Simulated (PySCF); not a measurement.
```yaml
atoms:
  - { symbol: In, position_ang: [0.0000, 0.0000, -2.2014] }
  - { symbol: At, position_ang: [0.0000, 0.0000, 1.2046] }
```

Core potentials replace the inner electrons of In and At.

Method: PBE0/def2-SVP, non-relativistic Hamiltonian with scalar-relativistic core potentials where named, at a bond length of 3.406 Å (PySCF 2.14.0).

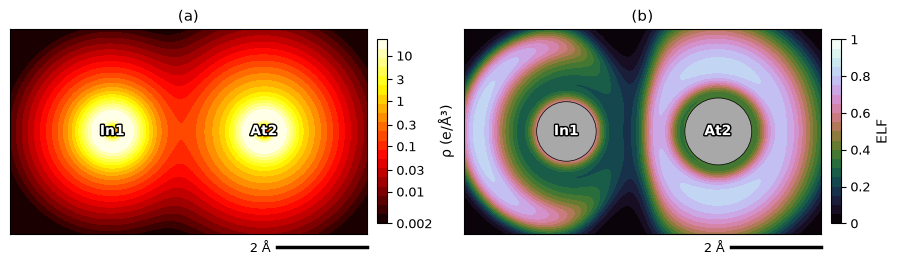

InAt (charge +1, doublet). (a) electron density; (b) ELF on a plane that holds the molecular axis. Grey discs cover the atomic cores in the ELF map.

Question: What do the fields say about this system?

Answer: The plane passes through In and At nuclei. In–At (3.41 Å): the density is about 0.15 e/Å³ at the midpoint, with its minimum of 0.14 e/Å³ about 1.5 Å from In; the ELF peaks at about 0.75 in the valence shell of At, 1.3 Å from its nucleus, and drops to about 0.20 between the two atoms. The ELF also peaks beside At2, away from the bonds: non-bonding electrons, paired or unpaired.
